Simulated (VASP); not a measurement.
Run report: Si, single-point calculation

The run: single-point calculation of Si (R-3m, 2 atoms in the cell). Method and program: Kohn-Sham DFT of a periodic cell, PBE, VASP PAW PBE potentials, recommended, no spin polarisation (VASP 6.6.1).

The structure was built on a prototype by a generator; it need not be a known phase.

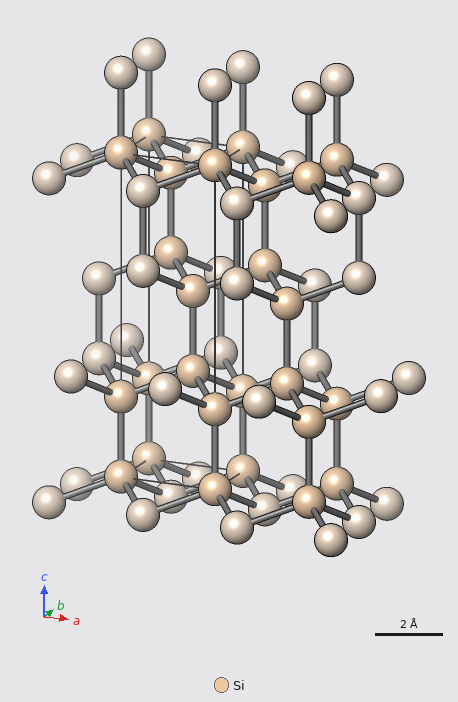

Figure 1. The input geometry (ball-and-stick view of the cell 3 times as large as that of the calculation, set on its symmetry axes, repeated 2 × 1 × 1, seen slightly off an axis; neighbours outside the cell are drawn fainter).

## INCAR
```
SYSTEM = Si
ALGO = Fast ; EDIFF = 1E-6
ENCUT = 520 ; GGA = PE
ISIF = 2 ; ISMEAR = 0
LASPH = .True. ; LCHARG = .False.
LREAL = .False. ; LWAVE = .False.
NBANDS = 11 ; NELM = 100
PREC = Accurate ; SIGMA = 0.01
```

## KPOINTS
```
k-points
0
Gamma
  12 12 12
  0 0 0
```

## POSCAR
```
Si
1.0
    0.0835666450      2.7823368495      2.7823368495
    2.7823368495      0.0835666450      2.7823368495
    2.7823368495      2.7823368495      0.0835666450
Si
2
Direct
    0.0017269396      0.0017269396      0.0017269396
    0.2482730604      0.2482730604      0.2482730604
```

Launched with:
```bash
cat potpaw_PBE.64/Si/POTCAR > POTCAR
mpirun -np 1 vasp_std > vasp.out
```

## OSZICAR
```
N       E                     dE             d eps       ncg     rms          rms(c)
DAV:   1     0.637327411978E+01    0.63733E+01   -0.31849E+03  4158   0.564E+02
DAV:   2    -0.104342923687E+02   -0.16808E+02   -0.16081E+02  5569   0.828E+01
DAV:   3    -0.109897084368E+02   -0.55542E+00   -0.55289E+00  5279   0.126E+01
DAV:   4    -0.109941360853E+02   -0.44276E-02   -0.44271E-02  5038   0.142E+00
DAV:   5    -0.109941781258E+02   -0.42041E-04   -0.42040E-04  5209   0.128E-01    0.471E+00
RMM:   6    -0.108752930024E+02    0.11889E+00   -0.38764E-02  4189   0.923E-01    0.286E+00
RMM:   7    -0.108213116096E+02    0.53981E-01   -0.86419E-02  4597   0.150E+00    0.189E-01
RMM:   8    -0.108226480819E+02   -0.13365E-02   -0.51285E-03  4476   0.473E-01    0.729E-02
RMM:   9    -0.108228113528E+02   -0.16327E-03   -0.81080E-04  4882   0.186E-01    0.772E-02
RMM:  10    -0.108228640269E+02   -0.52674E-04   -0.15852E-04  4701   0.880E-02    0.111E-02
RMM:  11    -0.108228675337E+02   -0.35067E-05   -0.35011E-05  4935   0.435E-02    0.144E-02
RMM:  12    -0.108228681722E+02   -0.63857E-06   -0.52022E-06  4714   0.178E-02
   1 F= -.10822868E+02 E0= -.10822868E+02  d E =-.562202E-25
```

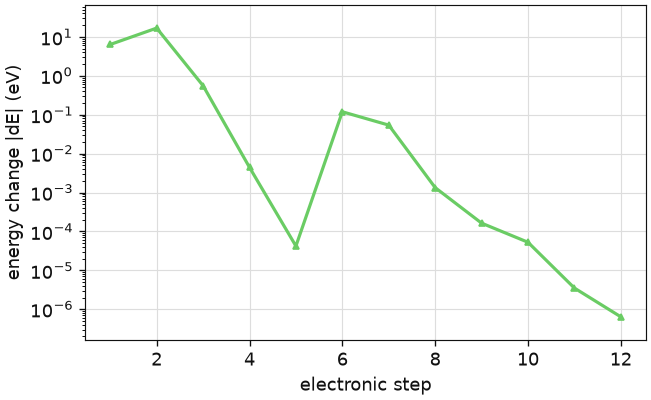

Figure 2. Convergence of the self-consistent field: energy change |dE| against the electronic step. It takes 12 electronic steps. The density is held fixed in the first few steps, and dE rises again when its update begins.

## Parts of OUTCAR
```
SYSTEM = Si
   EDIFF = 1E-6
   ENCUT = 520
   GGA = PE
   ISIF = 2
   ISMEAR = 0
   LASPH = .True.
   LREAL = .False.
   NELM = 100
   PREC = Accurate

 ion  position               nearest neighbor table
   1  0.002  0.002  0.002-   2 2.36   2 2.36   2 2.36   2 2.41
   2  0.248  0.248  0.248-   1 2.36   1 2.36   1 2.36   1 2.41

  LATTYP: Found a trigonal (rhomboedric) cell.
 ALAT       =     3.9357057909
 COS(alpha) =     0.5297957374

  Lattice vectors:

 A1 = (   0.0835666450,   2.7823368495,   2.7823368495)
 A2 = (   2.7823368495,   0.0835666450,   2.7823368495)
 A3 = (   2.7823368495,   2.7823368495,   0.0835666450)

Analysis of symmetry for initial positions (statically):
=====================================================================
 Subroutine PRICEL returns:
 Original cell was already a primitive cell.

 Routine SETGRP: Setting up the symmetry group for a
 trigonal (rhombohedral) supercell.

 Subroutine GETGRP returns: Found 12 space group operations
 (whereof  6 operations were pure point group operations)
 out of a pool of 12 trial point group operations.

The static configuration has the point symmetry C_3v.
 The point group associated with its full space group is D_3d.

Analysis of symmetry for dynamics (positions and initial velocities):
=====================================================================
 Subroutine PRICEL returns:
 Original cell was already a primitive cell.

 Routine SETGRP: Setting up the symmetry group for a
 trigonal (rhombohedral) supercell.

 Subroutine GETGRP returns: Found 12 space group operations
 (whereof  6 operations were pure point group operations)
 out of a pool of 12 trial point group operations.

The dynamic configuration has the point symmetry C_3v.
 The point group associated with its full space group is D_3d.

 Subroutine INISYM returns: Found 12 space group operations
 (whereof  6 operations are pure point group operations),
 and found     1 'primitive' translations

----------------------------------------------------------------------------------------

                                     Primitive cell

  volume of cell :      41.1382

  direct lattice vectors                    reciprocal lattice vectors
     0.083566645  2.782336850  2.782336850    -0.188010666  0.182528478  0.182528478
     2.782336850  0.083566645  2.782336850     0.182528478 -0.188010666  0.182528478
     2.782336850  2.782336850  0.083566645     0.182528478  0.182528478 -0.188010666

  length of vectors
     3.935705791  3.935705791  3.935705791     0.319345112  0.319345112  0.319345112

  position of ions in fractional coordinates (direct lattice)
     0.001726940  0.001726940  0.001726940
     0.248273060  0.248273060  0.248273060

  ion indices of the primitive-cell ions
   primitive index   ion index
                 1           1
                 2           2

----------------------------------------------------------------------------------------

 KPOINTS: k-points

Automatic generation of k-mesh.
 Grid dimensions read from file:
 generate k-points for:   12   12   12

 Generating k-lattice:

  Cartesian coordinates                     Fractional coordinates (reciprocal lattice)
    -0.015667555  0.015210706  0.015210706     0.083333333  0.000000000 -0.000000000
     0.015210706 -0.015667555  0.015210706     0.000000000  0.083333333 -0.000000000
     0.015210706  0.015210706 -0.015667555     0.000000000  0.000000000  0.083333333

  Length of vectors
     0.026612093  0.026612093  0.026612093

  Shift w.r.t. Gamma in fractional coordinates (k-lattice)
     0.000000000  0.000000000  0.000000000

 Subroutine IBZKPT returns following result:
 ===========================================

 Found    189 irreducible k-points:

 Following reciprocal coordinates:
            Coordinates               Weight
  0.000000  0.000000  0.000000      1.000000
  0.083333  0.000000  0.000000      6.000000
  0.166667 -0.000000 -0.000000      6.000000
  0.250000  0.000000 -0.000000      6.000000
  0.333333  0.000000 -0.000000      6.000000
  0.416667 -0.000000 -0.000000      6.000000
  0.500000  0.000000 -0.000000      3.000000
  0.083333  0.083333  0.000000      6.000000
  0.166667  0.083333 -0.000000     12.000000
  0.250000  0.083333 -0.000000     12.000000
  0.333333  0.083333  0.000000     12.000000
  0.416667  0.083333 -0.000000     12.000000
  0.500000  0.083333  0.000000     12.000000
 -0.416667  0.083333  0.000000     12.000000
 -0.333333  0.083333  0.000000     12.000000
 -0.250000  0.083333 -0.000000     12.000000
 -0.166667  0.083333 -0.000000     12.000000
 -0.083333  0.083333  0.000000      6.000000
  0.166667  0.166667 -0.000000      6.000000
  0.250000  0.166667 -0.000000     12.000000
  0.333333  0.166667 -0.000000     12.000000
  0.416667  0.166667 -0.000000     12.000000
  0.500000  0.166667 -0.000000     12.000000
 -0.416667  0.166667  0.000000     12.000000
 [... further k-points ...]
   k-points           NKPTS =    189   k-points in BZ     NKDIM =    189   number of bands    NBANDS=     11
   number of dos      NEDOS =    301   number of ions     NIONS =      2
   total plane-waves  NPLWV =  27000
   dimension x,y,z NGX =    30 NGY =   30 NGZ =   30
   dimension x,y,z NGXF=    60 NGYF=   60 NGZF=   60
   ions per type =               2
   NGX,Y,Z   is equivalent  to a cutoff of  12.67, 12.67, 12.67 a.u.
   NGXF,Y,Z  is equivalent  to a cutoff of  25.34, 25.34, 25.34 a.u.
 SYSTEM =  Si
   PREC   = accura    normal or accurate (medium, high low for compatibility)
   ISTART =      0    job   : 0-new  1-cont  2-samecut
   ICHARG =      2    charge: 1-file 2-atom 10-const
   ISPIN  =      1    spin polarized calculation?
   LNONCOLLINEAR =      F non collinear calculations
   LSORBIT =      F    spin-orbit coupling
   LASPH  =      T    aspherical Exc in radial PAW
   ENCUT  =  520.0 eV  38.22 Ry    6.18 a.u.   7.32  7.32  7.32*2*pi/ulx,y,z
   NELM   =    100;   NELMIN=  2; NELMDL= -5     # of ELM steps
   EDIFF  = 0.1E-05   stopping-criterion for ELM
   LREAL  =      F    real-space projection
   EDIFFG = 0.1E-04   stopping-criterion for IOM
   NSW    =      0    number of steps for IOM
   IBRION =     -1    ionic relax: 0-MD 1-quasi-New 2-CG
   NFREE  =      0    steps in history (QN), initial steepest desc. (CG)
   ISIF   =      2    stress and relaxation
   ISYM   =      2    0-nonsym 1-usesym 2-fastsym
   POTIM  = 0.5000    time-step for ionic-motion
   TEBEG  =    0.0;   TEEND  =   0.0 temperature during run
   PSTRESS=    0.0 pullay stress
   NELECT =       8.0000    total number of electrons
   NUPDOWN=      -1.0000    fix difference up-down
   EMIN   =  10.00;   EMAX   =-10.00  energy-range for DOS
   EFERMI =   0.00;   METHOD = LEGACY
   ISMEAR =     0;   SIGMA  =   0.01  broadening in eV -4-tet -1-fermi 0-gaus
   EFERMI_NEDOS =   21; number of points for ismear=-14 and -15
   IALGO  =     68    algorithm
   IMIX   =      4    mixing-type and parameters
     AMIX     =   0.40;   BMIX     =  1.00
     AMIX_MAG =   1.60;   BMIX_MAG =  1.00
  volume/ion in A,a.u.               =      20.57       138.81
  Fermi-wavevector in a.u.,A,eV,Ry     =   0.948469  1.792347 12.239713  0.899594
  Thomas-Fermi vector in A             =   2.076660
   LORBIT       =      0    0 simple, 1 ext, 2 COOP (PROOUT), +10 PAW based schemes
   GGA     = PE    functional components
   LHFCALC =     F    Hartree Fock is set to
   AEXX    =    0.0000 exact exchange contribution
   IVDW    =     0    specifies the selected vdW correction
   LEPSILON=     F    determine dielectric tensor
   LRPA    =     F    only Hartree local field effects (RPA)
 non-spin polarized calculation
 RMM-DIIS sequential band-by-band and
 Gauss-broadening in eV      SIGMA  =   0.01
  energy-cutoff  :      520.00
  volume of cell :       41.14
 maximum number of plane-waves:      1124
 NGX is ok and might be reduce to    30
   NGX = 15   NGY = 15   NGZ = 15

 number of electron       8.0000000 magnetization

 Free energy of the ion-electron system (eV)
  ---------------------------------------------------
  ext. energy  EPLUGINS =         0.00000000
  ---------------------------------------------------
  free energy    TOTEN  =       -10.82286817 eV

  energy without entropy =      -10.82286817  energy(sigma->0) =      -10.82286817

 E-fermi :   5.7652     XC(G=0):  -9.3053     alpha+bet :-11.6605

 val. band max:        5.6972307521   @ k =   0.0000   0.0000   0.0000
 cond. band min:       6.1101335381   @ k =   0.5000   0.5000  -0.0000
 fundamental gap:      0.4129027859
 Fermi energy:         5.7652023741

 k-point     1 :       0.0000    0.0000    0.0000
  band No.  band energies     occupation
      1      -6.2168      2.00000
      2       5.2897      2.00000
      3       5.6972      2.00000
      4       5.6972      2.00000
      5       7.5321      0.00000
      6       8.2893      0.00000
      7       8.2893      0.00000
      8       8.8783      0.00000
      9      13.2783      0.00000
     10      13.2783      0.00000
     11      13.4370      0.00000

 k-point     2 :       0.0833    0.0000    0.0000
  band No.  band energies     occupation
      1      -6.1257      2.00000
      2       4.7892      2.00000
      3       5.2189      2.00000
      4       5.5423      2.00000
      5       7.6684      0.00000
      6       8.3355      0.00000
      7       8.5038      0.00000
      8       9.5734      0.00000
      9      12.9608      0.00000
     10      13.0319      0.00000
     11      13.8470      0.00000

 k-point     3 :       0.1667   -0.0000   -0.0000
  band No.  band energies     occupation
      1      -5.8550      2.00000
      2       3.3105      2.00000
      3       4.9046      2.00000
      4       5.2126      2.00000
      5       7.6305      0.00000
      6       8.5394      0.00000
      7       8.9312      0.00000
      8      10.9361      0.00000
      9      12.5255      0.00000
     10      12.7266      0.00000
     11      14.5846      0.00000

 k-point     4 :       0.2500    0.0000   -0.0000
  band No.  band energies     occupation
      1      -5.4154      2.00000
      2       1.7788      2.00000
      3       4.6158      2.00000
      4       4.8795      2.00000
      5       7.3415      0.00000
      6       8.8439      0.00000
      7       9.1919      0.00000
      8      12.0837      0.00000
      9      12.7835      0.00000
     10      12.9274      0.00000
     11      14.4342      0.00000

 k-point     5 :       0.3333    0.0000   -0.0000
  band No.  band energies     occupation
      1      -4.8361      2.00000
      2       0.3776      2.00000
      3       4.3976      2.00000
      4       4.6190      2.00000
      5       7.0709      0.00000
      6       8.8859      0.00000
      7       9.1646      0.00000
      8      12.8573      0.00000
      9      13.5503      0.00000
     10      13.7980      0.00000
     11      14.6152      0.00000

 [... the levels of 18 k-points are left out ...]

 k-point    24 :      -0.4167    0.1667    0.0000
  band No.  band energies     occupation
      1      -3.5950      2.00000
      2      -1.0867      2.00000
      3       2.6213      2.00000
      4       3.8743      2.00000
      5       7.5514      0.00000
      6       9.4223      0.00000
      7       9.9179      0.00000
      8      13.5029      0.00000
      9      13.8570      0.00000
     10      14.4623      0.00000
     11      16.6476      0.00000

 [... further k-points ...]

------------------------ aborting loop because EDIFF is reached ----------------------------------------

  FORCE on cell =-STRESS in cart. coord.  units (eV):
  Direction    XX          YY          ZZ          XY          YZ          ZX
  --------------------------------------------------------------------------------------
  -------------------------------------------------------------------------------------
  Total       -0.1364969     -0.1364969     -0.1364969     -0.5867360     -0.5867360     -0.5867360
  in kB       -5.3160407     -5.3160407     -5.3160407    -22.8511627    -22.8511627    -22.8511627
  external PRESSURE =      -5.3160407 kB  Pullay stress =       0.0000000 kB

 VOLUME and BASIS-vectors are now :
 -----------------------------------------------------------------------------
  energy-cutoff  :      520.00
  volume of cell :       41.14
      direct lattice vectors                 reciprocal lattice vectors
     0.083566645  2.782336850  2.782336850    -0.188010666  0.182528478  0.182528478
     2.782336850  0.083566645  2.782336850     0.182528478 -0.188010666  0.182528478
     2.782336850  2.782336850  0.083566645     0.182528478  0.182528478 -0.188010666

 POSITION                                       TOTAL-FORCE (eV/Angst)
 -----------------------------------------------------------------------------------
      0.00975      0.00975      0.00975        -0.001438     -0.001438     -0.001438
      1.40231      1.40231      1.40231         0.001438      0.001438      0.001438
 -----------------------------------------------------------------------------------
    total drift:                               -0.000000     -0.000000     -0.000000

  FREE ENERGIE OF THE ION-ELECTRON SYSTEM (eV)
  ---------------------------------------------------
  free  energy   TOTEN  =       -10.8228681722 eV

  energy  without entropy=      -10.8228681722  energy(sigma->0) =      -10.82286817
```

## CONTCAR
```
Si
   1.00000000000000
     0.0835666450000000    2.7823368495000000    2.7823368495000000
     2.7823368495000000    0.0835666450000000    2.7823368495000000
     2.7823368495000000    2.7823368495000000    0.0835666450000000
  Si
     2
Direct
     0.0017269395999975    0.0017269395999975    0.0017269395999975
     0.2482730604000025    0.2482730604000025    0.2482730604000025

  0.00000000E+00  0.00000000E+00  0.00000000E+00
  0.00000000E+00  0.00000000E+00  0.00000000E+00
```

## Summary

```csv
quantity,value
outcome,converged
space group (tolerance 0.01 Å),R-3m (166)
electrons treated,8
free energy,−10.8229 eV
Fermi energy,5.765 eV
gap on the k-point mesh,0.41 eV
pressure,−0.53 GPa
largest force (length of the vector),0.002 eV/Å
hardware,"1 thread of Intel Xeon (Granite Rapids), 64 GiB of memory available, shared host"
wall time,34 s
peak memory,0.2 GiB
```
